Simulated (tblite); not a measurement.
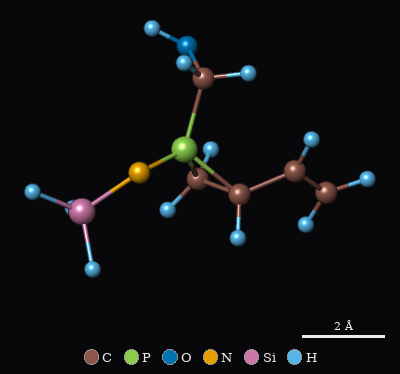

This is the input geometry for a relaxation of C5H12NOPSi. A ball-and-stick model, seen at a tilt.

The calculation used GFN2-xTB geometry optimisation, gas phase in tblite 0.8.0.

```xyz
21

C     3.3353   -0.3193    0.1083
C     2.2062    0.1564    0.6719
C     0.9827   -0.6421    0.4567
C     0.3682   -0.5834   -0.9269
P    -0.6150    0.2378    0.3545
C    -0.5145    2.0496    0.4380
O    -0.5984    2.6174   -0.8421
N    -1.8838   -0.4207    0.9429
Si   -2.8689   -1.6662    0.1795
H     3.1913   -1.2399   -0.4633
H     4.2856    0.1743    0.2046
H     2.2472    1.0566    1.2722
H     0.9680   -1.6466    0.9571
H     0.8449    0.0970   -1.6777
H    -0.0809   -1.4944   -1.3621
H    -1.3387    2.4292    1.0964
H     0.4248    2.3947    0.9346
H    -1.5248    2.9021   -1.0143
H    -4.3148   -1.3441    0.3883
H    -2.5558   -2.9545    0.8327
H    -2.5678   -1.7871   -1.2424
```

> What does the optimiser find from here?

The atom that moves furthest after the best rigid fit is H10 (2.11 Å). By element the largest moves are H 2.11 Å, C 0.88 Å, N 0.86 Å, O 0.80 Å, P 0.44 Å, Si 0.27 Å. Near-neighbour distances that change, for instance: C3–C4 1.515 → 1.565 Å, C4–H14 1.120 → 1.081 Å, Si9–H19 1.496 → 1.459 Å, N8–Si9 1.762 → 1.727 Å. Bond angles that change, for instance: C3–P5–N8 119.4° → 130.8°, C1–C2–C3 116.2° → 126.7°, C3–C2–H12 124.2° → 114.1°. Among other motions, torsion angles change about C2–C3 by about 85°, P5–C6 by about 80°, C6–O7 by about 60°. Over 188 geometry steps the energy falls by 85.5 kJ/mol.

Step by step:

```json
{"step": "0", "E − E(0), kJ/mol": "0.00"}
{"step": "1", "E − E(0), kJ/mol": "-22.09"}
{"step": "2", "E − E(0), kJ/mol": "-28.87"}
{"step": "3", "E − E(0), kJ/mol": "-32.75"}
{"step": "4", "E − E(0), kJ/mol": "-38.14"}
{"step": "5", "E − E(0), kJ/mol": "-40.68"}
{"step": "6", "E − E(0), kJ/mol": "-42.50"}
{"step": "7", "E − E(0), kJ/mol": "-43.57"}
{"step": "8", "E − E(0), kJ/mol": "-44.71"}
{"step": "9", "E − E(0), kJ/mol": "-45.84"}
{"step": "10", "E − E(0), kJ/mol": "-46.95"}
{"step": "19", "E − E(0), kJ/mol": "-53.76"}
{"step": "29", "E − E(0), kJ/mol": "-57.87"}
{"step": "38", "E − E(0), kJ/mol": "-60.02"}
{"step": "47", "E − E(0), kJ/mol": "-63.88"}
{"step": "57", "E − E(0), kJ/mol": "-65.93"}
{"step": "66", "E − E(0), kJ/mol": "-67.29"}
{"step": "76", "E − E(0), kJ/mol": "-69.56"}
{"step": "85", "E − E(0), kJ/mol": "-72.12"}
{"step": "94", "E − E(0), kJ/mol": "-74.20"}
{"step": "104", "E − E(0), kJ/mol": "-77.70"}
{"step": "113", "E − E(0), kJ/mol": "-79.70"}
{"step": "122", "E − E(0), kJ/mol": "-80.71"}
{"step": "132", "E − E(0), kJ/mol": "-82.71"}
{"step": "141", "E − E(0), kJ/mol": "-84.29"}
{"step": "151", "E − E(0), kJ/mol": "-85.08"}
{"step": "160", "E − E(0), kJ/mol": "-85.32"}
{"step": "169", "E − E(0), kJ/mol": "-85.44"}
{"step": "179", "E − E(0), kJ/mol": "-85.48"}
{"step": "188", "E − E(0), kJ/mol": "-85.52"}
```

The structure at the end:

```xyz
21

C     3.0087    0.4642    0.3457
C     2.1670   -0.3665    0.9448
C     0.9149   -0.8956    0.3930
C     0.5908   -0.7963   -1.1351
P    -0.5236    0.1642   -0.0712
C    -0.1324    1.9685    0.0225
O    -1.2507    2.6849   -0.3823
N    -2.0527   -0.0040    0.2154
Si   -3.0048   -1.4442    0.2363
H     2.8579    0.8303   -0.6553
H     3.9006    0.8069    0.8396
H     2.3826   -0.6993    1.9528
H     0.6167   -1.8444    0.8320
H     1.3311   -0.3028   -1.7484
H     0.2161   -1.7088   -1.5819
H     0.1521    2.2021    1.0627
H     0.7025    2.2203   -0.6362
H    -2.0345    2.1985   -0.0759
H    -4.3389   -0.9308    0.5274
H    -2.5451   -2.3779    1.2723
H    -2.9676   -2.1526   -1.0494
```

After the run, drawn alike:

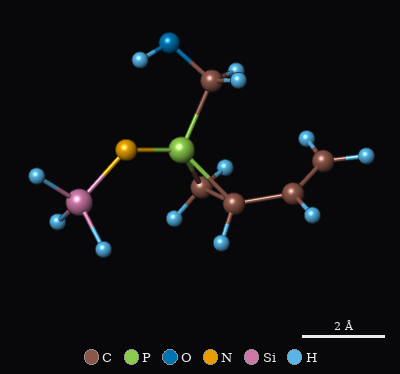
